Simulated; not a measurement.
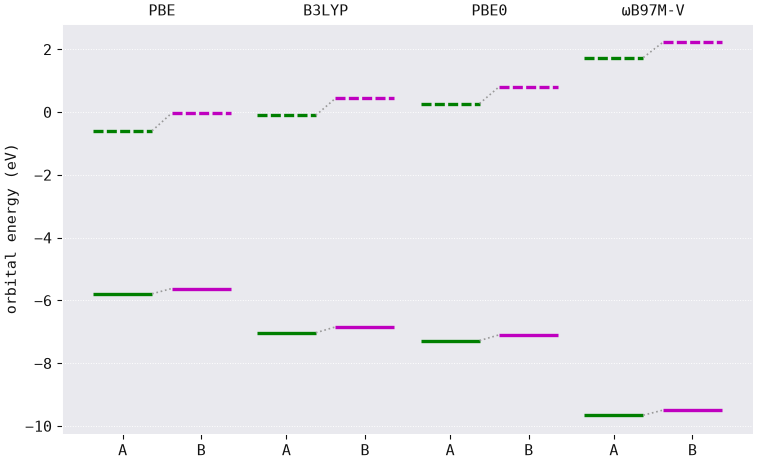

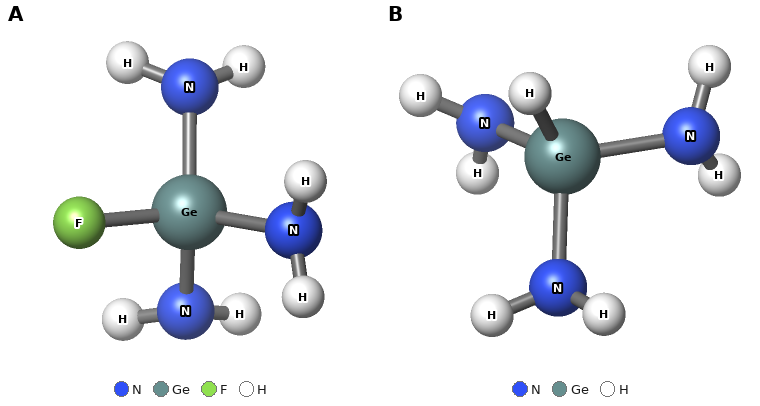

One change: A, GeN₃H₆F (SMILES [NH2][Ge]([NH2])([NH2])[F]), becomes B, GeN₃H₇ (SMILES [NH2][GeH]([NH2])[NH2]). F on Ge is replaced by H. HOMO (solid) and LUMO (dashed) computed in def2-TZVPP at PBE0-D4/def2-TZVP geometries, both minima by their frequencies, gas phase. Empty levels above zero depend strongly on the basis.

Q: What does the change do to HOMO and LUMO?

A: PBE: the HOMO rises by 0.17 eV, the LUMO rises by 0.56 eV, and the separation goes from 5.19 to 5.59 eV. B3LYP: the HOMO rises by 0.18 eV, the LUMO rises by 0.55 eV, and the separation goes from 6.92 to 7.28 eV. PBE0: the HOMO rises by 0.18 eV, the LUMO rises by 0.54 eV, and the separation goes from 7.55 to 7.91 eV. ωB97M-V: the HOMO rises by 0.16 eV, the LUMO rises by 0.49 eV, and the separation goes from 11.39 to 11.72 eV.

Q: Do the functionals agree on the effect?

A: They agree on the direction for both levels; the HOMO shift lies between 0.16 and 0.18 eV and the LUMO shift between 0.49 and 0.56 eV, while the separations themselves differ by up to 6.2 eV between functionals.
